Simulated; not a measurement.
## Electronic structure of CH5FOSi in real space

The calculation's input:

```
crystal:
  periodic: [false, false, false]
  atoms:
    - {symbol: C, position_ang: [-0.280151, 1.150704, -0.688409]}
    - {symbol: O, position_ang: [-0.743622, -0.064236, -0.137979]}
    - {symbol: Si, position_ang: [0.168871, -1.127669, 0.679938]}
    - {symbol: F, position_ang: [1.201979, -1.865174, -0.290096]}
    - {symbol: H, position_ang: [0.189553, 0.979012, -1.660793]}
    - {symbol: H, position_ang: [-1.135914, 1.813647, -0.822990]}
    - {symbol: H, position_ang: [0.443391, 1.643456, -0.028981]}
    - {symbol: H, position_ang: [-0.748151, -2.141729, 1.231943]}
    - {symbol: H, position_ang: [0.992444, -0.434213, 1.700268]}
basis:
  gaussian: {orbitals: def2-TZVPP}
hamiltonian: {xc: pbe0, dispersion: d4}
output: {orbitals: {seedname: orbitals}}
```

Run with:

```sh
dft run in.yaml --threads 2 --pin off --events-out ev --progress --plain --max-ram 32768MiB --backend cpu
```

Geometry: PBE0-D4/def2-TZVP.

Method: RKS PBE0-D4/def2-TZVPP.

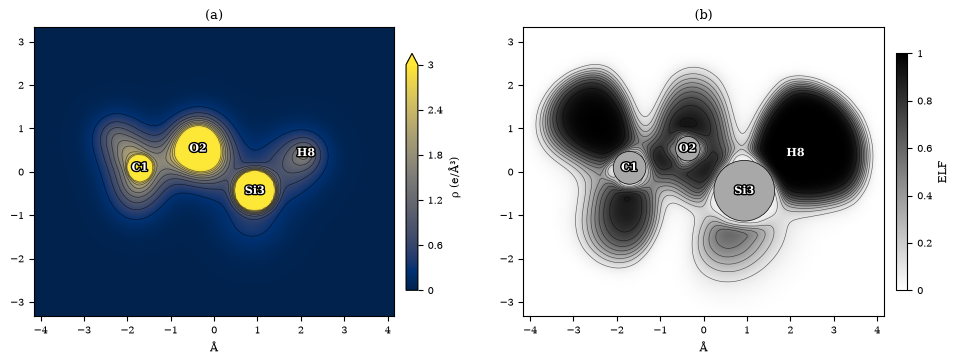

Figure 1. (a) electron density; (b) electron localisation function on the plane of atoms C1, O2 and Si3. Grey discs cover the atomic cores in the ELF map.

What do the fields say about this system?

Answer. The plane passes through C, O, Si and H nuclei.
C–O (1.41 Å): ρ is about 2 e/Å³ halfway, with its minimum of 1.7 e/Å³ about 0.5 Å from C; the ELF peaks at about 0.90 between the atoms (a polar covalent bond).
Si–O (1.62 Å): ρ at the midpoint is about 1.2 e/Å³; the ELF peaks at about 0.85 between the atoms: a short, strongly polar bond.
Si–H (1.47 Å): ρ at the midpoint is about 0.85 e/Å³; the ELF climbs to about 1 towards the hydrogen, as it does in any bond to H.
The ELF also peaks beside O2, away from the bonds: lone-pair regions.

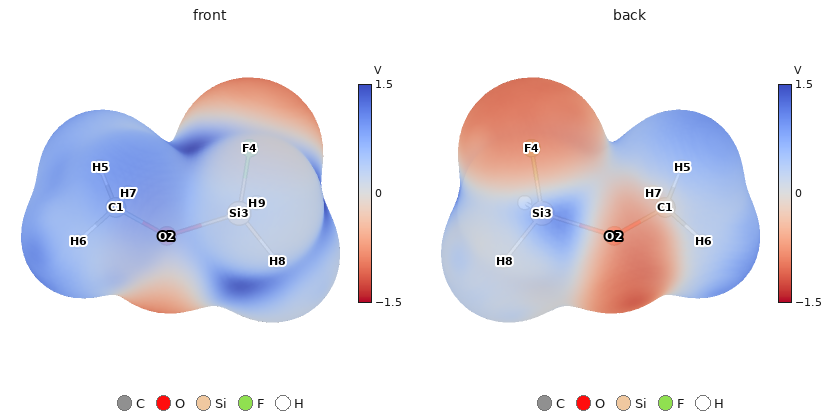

Figure 2. The electrostatic potential painted on the density surface at 0.002 e/bohr³, seen from the front and from behind; red is negative and blue positive.

Describe the electrostatic potential map.

Answer. The most negative region (about −1.1 V) lies over O2, the most positive (about +1.4 V) over Si3. O2 is a likely acceptor of a hydrogen bond.

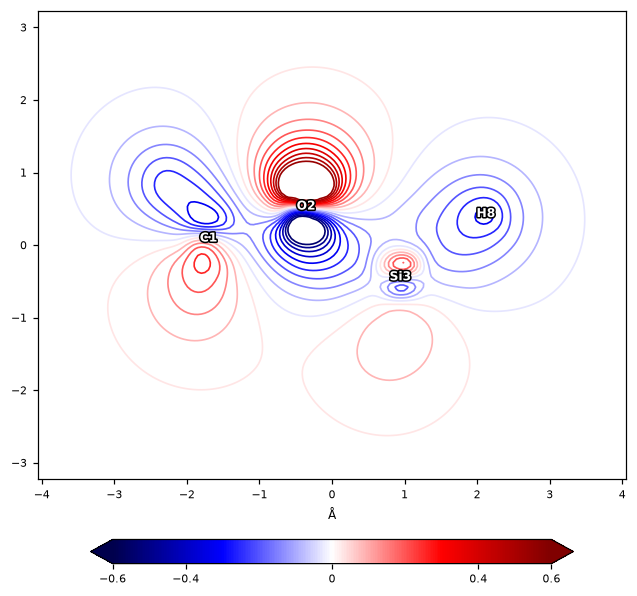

Figure 3. The HOMO−1 on the plane of atoms C1, O2 and Si3 (values in Å⁻³ᐟ²; the overall sign is arbitrary).

Describe this orbital and give its energy.

Answer. It lies mainly on O2 (about 40 %), Si3 (about 15 %), C1 (about 10 %), H9 (about 10 %), H6 (about 5 %) and H8 (about 5 %). Its energy is −9.13 eV.

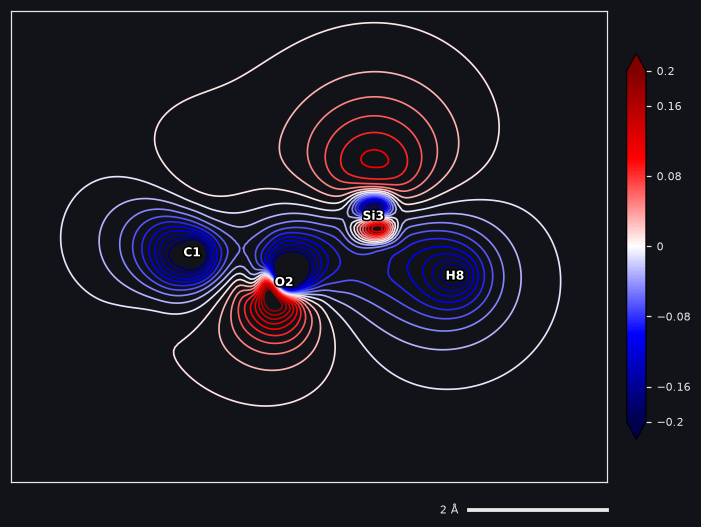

Figure 4. The HOMO on the plane of atoms O2, Si3 and H8 (values in Å⁻³ᐟ²; the overall sign is arbitrary).

Where does this orbital lie, and at what energy?

Answer. Its weight (Hirshfeld) is mainly on O2 (about 50 %), C1 (about 10 %), Si3 (about 10 %), H9 (about 10 %) and H5 (about 5 %). Its energy is −8.79 eV.

Time and hardware: a run of the PBE0-D4/def2-TZVPP single point behind this (9 atoms in its input) took 3.1 s of wall time on 2 threads (processor not recorded). The program was a development build.
